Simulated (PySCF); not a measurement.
# Me2Se: NMR shifts at several levels of theory, part 2 of 2

PySCF 2.14.0. Atoms count from 0.

### Step 10. Nuclear shieldings: BLYP/pcSseg-1

Job settings and geometry (Å):

```
{"job": {"kind": "nmr", "xc": "BLYP", "basis": "pcSseg-1", "pop": false}, "charge": 0, "multiplicity": 1}
C      1.373310     0.400594     0.346614
Se     0.087918     0.594959    -1.109922
C     -1.369880    -0.393777    -0.268068
H      1.571869    -0.655923     0.510757
H      2.286487     0.908174     0.049616
H      0.967047     0.857036     1.246283
H     -1.046185    -1.414353    -0.076726
H     -2.209880    -0.391070    -0.956725
H     -1.647125     0.100353     0.660232
```

Level: GIAO BLYP/pcSseg-1 NMR shielding, non-relativistic, gas phase.

What it wrote:

```text
coarse grid: 32528 points
cycle   1  E = -2481.0284062343  dE = -9.895e-01  |g| = 9.336e-01  |ddm| = 2.698e+00
cycle   2  E = -2480.9206202869  dE =  1.078e-01  |g| = 9.894e-01  |ddm| = 1.010e+00
cycle   3  E = -2481.0708019634  dE = -1.502e-01  |g| = 3.268e-01  |ddm| = 9.536e-01
cycle   4  E = -2481.0995172999  dE = -2.872e-02  |g| = 4.621e-02  |ddm| = 3.806e-01
cycle   5  E = -2481.1001054735  dE = -5.882e-04  |g| = 5.556e-03  |ddm| = 6.493e-02
cycle   6  E = -2481.1001155817  dE = -1.011e-05  |g| = 1.996e-03  |ddm| = 9.825e-03
cycle   7  E = -2481.1001163567  dE = -7.750e-07  |g| = 4.408e-04  |ddm| = 2.616e-03
final grid: 67728 points
cycle   8  E = -2481.1000725865  dE = -8.561e-09  |g| = 6.010e-04  |ddm| = 1.530e-03
cycle   9  E = -2481.1000725514  dE =  3.510e-08  |g| = 8.116e-04  |ddm| = 1.473e-03
cycle  10  E = -2481.1000726429  dE = -9.148e-08  |g| = 3.022e-05  |ddm| = 7.613e-04
cycle  11  E = -2481.1000726431  dE = -1.955e-10  |g| = 1.891e-05  |ddm| = 5.900e-05
converged SCF energy = -2481.1000726431

GIAO shielding tensors (ppm)
atom      isotropic    diamagn.    paramagn.     s11        s22        s33       span
  0 C      158.496     246.975     -88.479    139.495    157.254    178.738     39.243
  1 Se    1577.112    2997.004   -1419.892   1333.413   1353.766   2044.158    710.745
  2 C      158.490     247.001     -88.511    139.482    157.329    178.660     39.178
  3 H       29.663      30.405      -0.743     24.088     27.443     37.457     13.369
  4 H       30.095      29.039       1.056     25.002     26.901     38.383     13.381
  5 H       29.663      30.369      -0.706     24.090     27.440     37.459     13.369
  6 H       29.652      30.405      -0.754     24.070     27.435     37.451     13.382
  7 H       30.092      29.058       1.034     25.000     26.901     38.376     13.377
  8 H       29.659      30.386      -0.727     24.082     27.443     37.453     13.371
```

It took 5.9 s on 1 thread, shared host.

This run: δ C0 19.6, Se1 0, H3 2.00 ppm (means over like atoms).

### Step 11. Nuclear shieldings: BP86/pcSseg-1

The job, as its differences from that of step 10:

```diff
@@ -1,2 +1,2 @@
-{"job": {"kind": "nmr", "xc": "BLYP", "basis": "pcSseg-1", "pop": false}, "charge": 0, "multiplicity": 1}
+{"job": {"kind": "nmr", "xc": "BP86", "basis": "pcSseg-1", "pop": false}, "charge": 0, "multiplicity": 1}
 C      1.373310     0.400594     0.346614
```

With the program's defaults for keys left out, this is: GIAO BP86/pcSseg-1 NMR shielding, non-relativistic, gas phase.

What it wrote:

```text
coarse grid: 32528 points
cycle   1  E = -2481.3284210377  dE = -9.979e-01  |g| = 8.990e-01  |ddm| = 2.690e+00
cycle   2  E = -2481.2476909833  dE =  8.073e-02  |g| = 9.038e-01  |ddm| = 8.793e-01
cycle   3  E = -2481.3647823769  dE = -1.171e-01  |g| = 3.064e-01  |ddm| = 8.510e-01
cycle   4  E = -2481.3897846380  dE = -2.500e-02  |g| = 4.589e-02  |ddm| = 3.597e-01
cycle   5  E = -2481.3904014652  dE = -6.168e-04  |g| = 4.823e-03  |ddm| = 6.346e-02
cycle   6  E = -2481.3904088732  dE = -7.408e-06  |g| = 1.664e-03  |ddm| = 8.038e-03
final grid: 67728 points
cycle   7  E = -2481.3903584044  dE =  1.857e-07  |g| = 2.052e-03  |ddm| = 3.627e-03
cycle   8  E = -2481.3903578163  dE =  5.881e-07  |g| = 2.676e-03  |ddm| = 4.034e-03
cycle   9  E = -2481.3903591642  dE = -1.348e-06  |g| = 3.644e-04  |ddm| = 2.181e-03
cycle  10  E = -2481.3903591749  dE = -1.070e-08  |g| = 4.521e-05  |ddm| = 4.021e-04
cycle  11  E = -2481.3903591753  dE = -3.824e-10  |g| = 2.407e-06  |ddm| = 4.034e-05
converged SCF energy = -2481.3903591753

GIAO shielding tensors (ppm)
atom      isotropic    diamagn.    paramagn.     s11        s22        s33       span
  0 C      163.833     248.471     -84.638    145.347    162.881    183.271     37.924
  1 Se    1652.686    2997.340   -1344.654   1405.609   1428.996   2123.453    717.844
  2 C      163.831     248.496     -84.665    145.338    162.955    183.199     37.861
  3 H       29.597      30.240      -0.643     23.867     27.300     37.624     13.756
  4 H       30.014      28.951       1.064     24.696     26.724     38.622     13.926
  5 H       29.597      30.206      -0.608     23.869     27.298     37.625     13.756
  6 H       29.586      30.240      -0.654     23.849     27.293     37.617     13.768
  7 H       30.012      28.969       1.042     24.694     26.724     38.616     13.922
  8 H       29.594      30.223      -0.629     23.861     27.301     37.619     13.759
```

Wall time 6.3 s (1 thread, shared host).

In short: δ C0 18.5, Se1 0, H3 1.97 ppm (means over like atoms).

### Step 12. Nuclear shieldings: OPBE/pcSseg-1

The job, as its differences from that of step 11:

```diff
@@ -1,2 +1,2 @@
-{"job": {"kind": "nmr", "xc": "BP86", "basis": "pcSseg-1", "pop": false}, "charge": 0, "multiplicity": 1}
+{"job": {"kind": "nmr", "xc": "OPBE", "basis": "pcSseg-1", "pop": false}, "charge": 0, "multiplicity": 1}
 C      1.373310     0.400594     0.346614
```

Method: GIAO OPBE/pcSseg-1 NMR shielding, non-relativistic, gas phase.

What it wrote:

```text
coarse grid: 32528 points
cycle   1  E = -2481.7309710309  dE = -1.027e+00  |g| = 7.159e-01  |ddm| = 2.681e+00
cycle   2  E = -2481.6853351706  dE =  4.564e-02  |g| = 6.525e-01  |ddm| = 7.954e-01
cycle   3  E = -2481.7563858426  dE = -7.105e-02  |g| = 2.565e-01  |ddm| = 6.865e-01
cycle   4  E = -2481.7738705668  dE = -1.748e-02  |g| = 3.552e-02  |ddm| = 2.982e-01
cycle   5  E = -2481.7743333291  dE = -4.628e-04  |g| = 9.085e-03  |ddm| = 6.722e-02
cycle   6  E = -2481.7743485757  dE = -1.525e-05  |g| = 1.903e-03  |ddm| = 1.105e-02
cycle   7  E = -2481.7743492002  dE = -6.245e-07  |g| = 3.118e-04  |ddm| = 2.012e-03
final grid: 67728 points
cycle   8  E = -2481.7743183866  dE = -4.482e-08  |g| = 3.786e-04  |ddm| = 1.400e-03
cycle   9  E = -2481.7743183726  dE =  1.401e-08  |g| = 5.070e-04  |ddm| = 8.134e-04
cycle  10  E = -2481.7743184082  dE = -3.564e-08  |g| = 6.061e-05  |ddm| = 4.636e-04
cycle  11  E = -2481.7743184093  dE = -1.106e-09  |g| = 1.245e-05  |ddm| = 7.198e-05
cycle  12  E = -2481.7743184094  dE = -5.366e-11  |g| = 1.742e-06  |ddm| = 1.119e-05
converged SCF energy = -2481.7743184094

GIAO shielding tensors (ppm)
atom      isotropic    diamagn.    paramagn.     s11        s22        s33       span
  0 C      169.617     248.272     -78.654    152.741    167.550    188.560     35.819
  1 Se    1702.940    2999.549   -1296.609   1453.785   1491.105   2163.931    710.147
  2 C      169.615     248.295     -78.680    152.733    167.622    188.491     35.758
  3 H       29.589      29.890      -0.302     23.801     27.169     37.795     13.994
  4 H       29.967      28.825       1.141     24.547     26.596     38.757     14.211
  5 H       29.588      29.858      -0.270     23.801     27.167     37.796     13.995
  6 H       29.578      29.891      -0.313     23.783     27.162     37.789     14.006
  7 H       29.964      28.843       1.121     24.545     26.596     38.751     14.207
  8 H       29.585      29.876      -0.291     23.794     27.170     37.791     13.997
```

Run time: 6.4 s. Hardware: 1 thread, shared host.

Key values: δ C0 17.9, Se1 0, H3 1.96 ppm (means over like atoms).

### Step 13. Shielding tensors: KT2/pcSseg-1

The job, as its differences from that of step 12:

```diff
@@ -1,2 +1,2 @@
-{"job": {"kind": "nmr", "xc": "OPBE", "basis": "pcSseg-1", "pop": false}, "charge": 0, "multiplicity": 1}
+{"job": {"kind": "nmr", "xc": "KT2", "basis": "pcSseg-1", "pop": false}, "charge": 0, "multiplicity": 1}
 C      1.373310     0.400594     0.346614
```

Level: GIAO KT2/pcSseg-1 NMR shielding, non-relativistic, gas phase.

What it wrote:

```text
coarse grid: 32528 points
cycle   1  E = -2491.7934785048  dE = -9.742e-01  |g| = 5.613e-01  |ddm| = 2.638e+00
cycle   2  E = -2491.7430594065  dE =  5.042e-02  |g| = 5.922e-01  |ddm| = 7.921e-01
cycle   3  E = -2491.8248690387  dE = -8.181e-02  |g| = 1.942e-01  |ddm| = 6.252e-01
cycle   4  E = -2491.8351575570  dE = -1.029e-02  |g| = 4.390e-02  |ddm| = 2.584e-01
cycle   5  E = -2491.8357549673  dE = -5.974e-04  |g| = 9.307e-03  |ddm| = 7.294e-02
cycle   6  E = -2491.8357626392  dE = -7.672e-06  |g| = 1.305e-03  |ddm| = 6.078e-03
final grid: 67728 points
cycle   7  E = -2491.8357408129  dE =  3.608e-07  |g| = 1.701e-03  |ddm| = 3.236e-03
cycle   8  E = -2491.8357394179  dE =  1.395e-06  |g| = 2.722e-03  |ddm| = 4.355e-03
cycle   9  E = -2491.8357415987  dE = -2.181e-06  |g| = 4.450e-04  |ddm| = 2.790e-03
cycle  10  E = -2491.8357416271  dE = -2.846e-08  |g| = 2.472e-05  |ddm| = 3.552e-04
cycle  11  E = -2491.8357416273  dE = -1.728e-10  |g| = 3.611e-06  |ddm| = 3.842e-05
converged SCF energy = -2491.8357416273

GIAO shielding tensors (ppm)
atom      isotropic    diamagn.    paramagn.     s11        s22        s33       span
  0 C      168.214     248.856     -80.641    150.576    167.462    186.605     36.028
  1 Se    1710.946    3001.583   -1290.636   1483.157   1494.147   2155.535    672.378
  2 C      168.211     248.878     -80.667    150.567    167.532    186.535     35.968
  3 H       29.514      30.263      -0.749     23.643     27.221     37.680     14.037
  4 H       29.904      28.919       0.985     24.509     26.625     38.579     14.071
  5 H       29.515      30.227      -0.713     23.645     27.218     37.681     14.036
  6 H       29.503      30.263      -0.759     23.624     27.213     37.673     14.049
  7 H       29.902      28.938       0.964     24.507     26.625     38.573     14.067
  8 H       29.511      30.245      -0.734     23.636     27.222     37.675     14.038
```

It took 6 s on 1 thread, shared host.

Key values: δ C0 17.4, Se1 0, H3 1.98 ppm (means over like atoms).

### Step 14. Comparing the runs: NMR shifts

Isotropic shieldings (ppm), means over like atoms, with basis size and wall time:

```csv
run,C0,H3,Se1,functions,time
PBE0/def2-TZVPP,172.3,29.78,1819,194,11 s
PBE0/aug-pcSseg-1,170.0,29.68,1740,156,7.4 s
PBE0/Sadlej pVTZ,184.0,30.11,1772,166,9 s
PBE0/ANO-RCC-VDZP,175.2,29.84,1850,85,5.8 s
PBE0/pcseg-1,179.2,29.88,1780,85,3.2 s
HF/pcSseg-1,179.7,30.27,1956,105,2 s
LDA/pcSseg-1,165.4,29.32,1656,105,4.6 s
PBE/pcSseg-1,164.3,29.67,1655,105,6 s
BLYP/pcSseg-1,158.5,29.80,1577,105,5.9 s
BP86/pcSseg-1,163.8,29.73,1653,105,6.3 s
OPBE/pcSseg-1,169.6,29.71,1703,105,6.4 s
KT2/pcSseg-1,168.2,29.64,1711,105,6 s
```

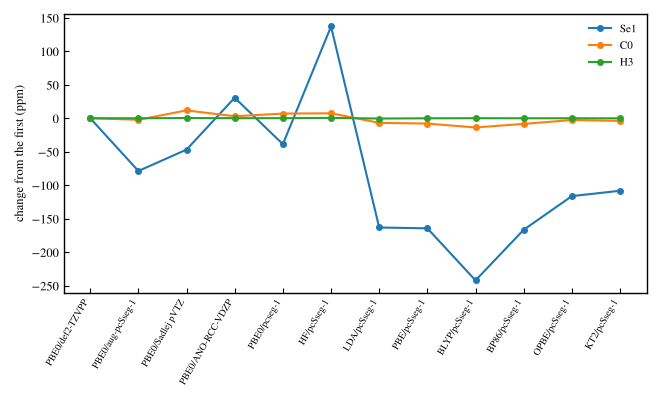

How the tabulated atoms move from run to run.

### Step 15. What came out

This closing draws on all 2 parts.

```
                                                                    quantity                              value
shieldings of C, H, Se (PBE0/def2-TZVPP, a mean where the table joins atoms)  C0 172.3, H3 29.8, Se1 1819.3 ppm
                                               range of the shielding of Se1                   1577 to 1956 ppm
```

Single values in the summary come from the first run of each kind that ended normally (PBE0/def2-TZVPP), which need not be the best level. At PBE0/def2-TZVPP: Shielding is most anisotropic at Se1 (span 694 ppm, paramagnetic term -1180 ppm). In ppm, Se1 moves most: its shielding spreads over 379 ppm, from 1577 (BLYP/pcSseg-1) to 1956 (HF/pcSseg-1). Spin-orbit coupling is left out, which matters for shieldings and couplings at and beside the heavy atoms.
